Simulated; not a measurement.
# Calculations on WH$_{7}$OF

## 1. Relaxation

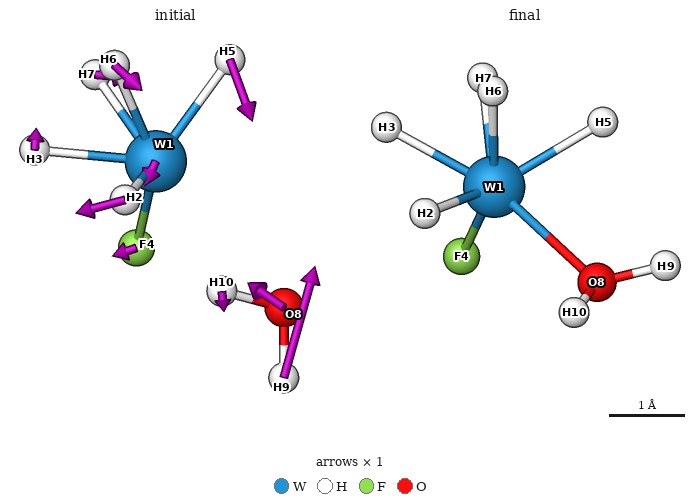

The structure of WH7OF before (left) and after (right) a relaxation, at one scale. The purple arrows give the displacements, at their true length.

A ball-and-stick model, seen from a free direction.

The run was meant to prepare an end point of a later path (reaction) calculation, from a guessed geometry; whether the relaxed structure still is that end point isn't judged here.

The calculation used an electronic-structure code, RHF/def2-SVP.

Input file:
```yaml
crystal:
  periodic: [false, false, false]
  atoms:
    - { symbol: W, position_ang: [-0.025102, 0.269322, -0.133083] }
    - { symbol: H, position_ang: [1.169579, -0.463903, 0.860851] }
    - { symbol: H, position_ang: [0.70324, -0.871192, -1.056556] }
    - { symbol: F, position_ang: [0.471991, 1.577763, -1.421262] }
    - { symbol: H, position_ang: [-1.642179, 0.100148, 0.344457] }
    - { symbol: H, position_ang: [-0.433728, -1.318161, 0.192846] }
    - { symbol: H, position_ang: [-0.843148, -0.522865, -1.314762] }
    - { symbol: O, position_ang: [1.299004, 1.656434, 2.328987] }
    - { symbol: H, position_ang: [2.002491, 2.29083, 2.264721] }
    - { symbol: H, position_ang: [1.704351, 0.787824, 2.152201] }
basis:
  gaussian: { orbitals: def2-SVP }
hamiltonian:
  xc: hf
relax:
  f_tol: 0.03
  max_steps: 50
```

Command:
```bash
dft run input.yaml --threads 1 --pin off --max-ram 2048MiB --backend cpu --events-out ev --progress --plain --runs-dir out
```

Summarise the run.

Over 23 geometry steps the energy falls by 20.7 kcal/mol. Largest force component: 1.4 eV/Å at the start, 0.015 eV/Å at the end. The forces were under the threshold at step 12 (counted from 0), but the run went on from there. The largest move after the best rigid fit is that of H9, 1.57 Å. Largest moves by element: H 1.57 Å, O 0.70 Å, W 0.38 Å, F 0.36 Å. Some distances before and after: W1–H9 3.735 → 2.874 Å, W1–O8 3.121 → 2.269 Å, W1–H10 2.912 → 2.874 Å, W1–H6 1.671 → 1.702 Å. New bonds form, among them: W1–O8 (3.12 → 2.27 Å). Among the angles between lasting bonds that change: F4–W1–H6 148.1° → 156.8°, H2–W1–H5 117.2° → 125.3°, H2–W1–H3 73.7° → 68.3°. Cost: 54 s on 1 thread of Arm Neoverse V1, on a shared host, peak memory 0.17 GiB.

Limits of the set-up: Hartree-Fock leaves out electron correlation.

## 2. Relaxation

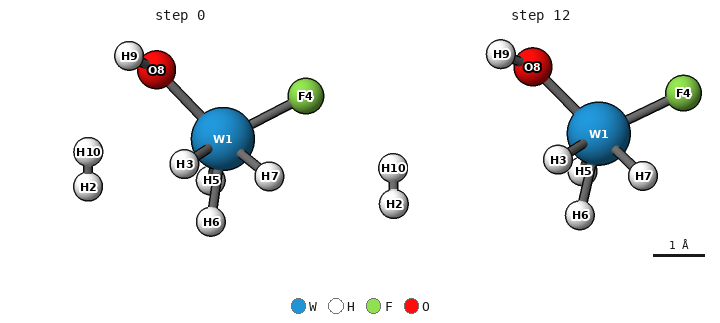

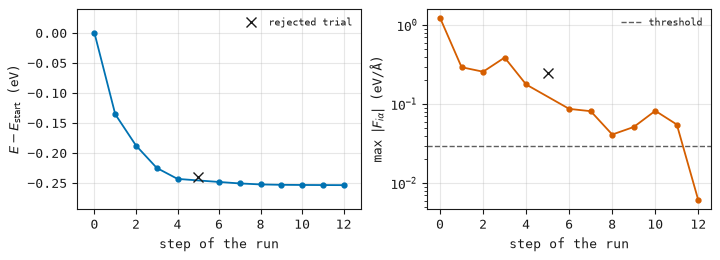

First and last geometry of a relaxation of WH7OF, with the history of the run. Style: ball-and-stick. Shown at a tilt.

The run was meant to prepare an end point of a later path (reaction) calculation, from a guessed geometry; whether the relaxed structure still is that end point isn't judged here.

Method: RHF/def2-SVP. Set-up: no spin polarisation; force threshold 0.03 eV/Å; at most 50 steps.

Did the run converge, and what did it change?

It converged. After 11 accepted moves (12 points after the start) the energy has fallen by 0.253 eV. Largest force component: 1.2 eV/Å at the start, 0.0061 eV/Å at the end. The line search rejected the trial step at point 5 of the run, counted from 0. H10 moves most after the best rigid fit: 1.25 Å. By element the largest moves are H 1.25 Å, F 0.39 Å, W 0.35 Å, O 0.34 Å. Near-neighbour distances that change, for instance: W1–H10 2.740 → 4.303 Å, W1–H2 2.928 → 4.412 Å, W1–O8 1.914 → 1.873 Å, H2–H10 0.712 → 0.747 Å. Bond angles that change, for instance: H6–W1–O8 127.3° → 122.1°, H5–W1–O8 108.7° → 103.8°, W1–O8–H9 132.0° → 135.2°. The run took 30 s on 1 thread of Arm Neoverse V1 (shared host), peak memory 0.17 GiB.

Limits of the set-up: the start holds two separate molecules, 2.2 Å apart at their closest, whose relative position is a soft coordinate and is computed without a dispersion correction; Hartree-Fock leaves out electron correlation.

## 3. Path

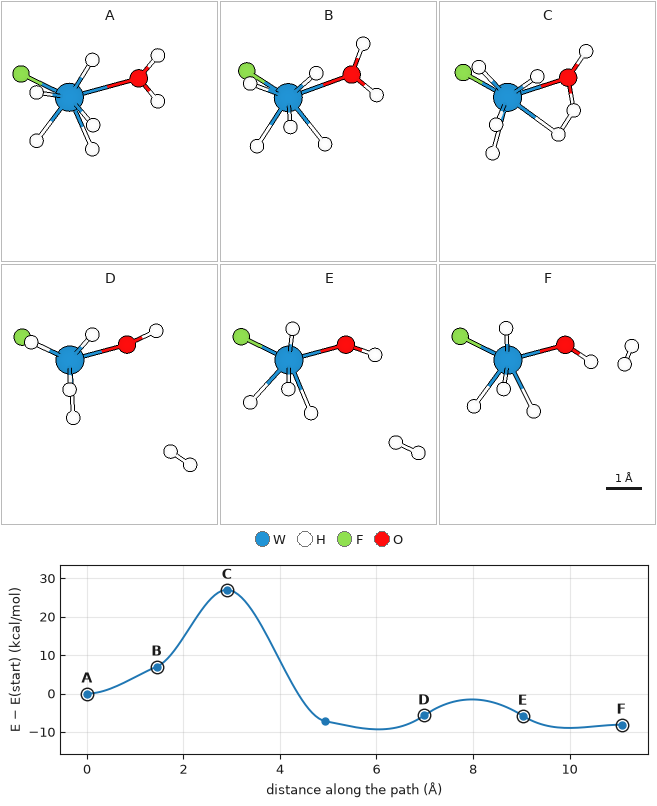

A nudged-elastic-band calculation for WH7OF. Images are numbered from 0 (start) to 6 (end). Frames A to F are images 0, 1, 2, 4, 5, 6. The picture is a ball-and-stick view, seen from a free direction.

Method: RHF/def2-SVP. Settings: 5 movable images; climbing image; force threshold 0.05 eV/Å; iteration limit 60; starting path through a guess of the saddle point.

**What happens along the path, and what is the barrier?**

The path has more than one stage, and so few images may leave a stage unresolved. Breaking: H–O (0.95 → 3.66 Å), H–W (1.70 → 4.41 Å). Forming: H–H (2.50 → 0.75 Å). The energy climbs by 27.0 kcal/mol to image 2 and then falls by 35.1 kcal/mol, so the end point sits at −8.1 kcal/mol. The profile has 2 maxima (images 2, 4) with a dip at image 3 (−7.2 kcal/mol), so the process runs in steps. The band converged in 38 iterations. The largest component of the band force went from 87 to 0.046 eV/Å. The climbing image converged on the top of the path. Its vibrational analysis gives one imaginary mode (1777i cm⁻¹), as a transition state must have.

Limits of the set-up: Hartree-Fock leaves out electron correlation.
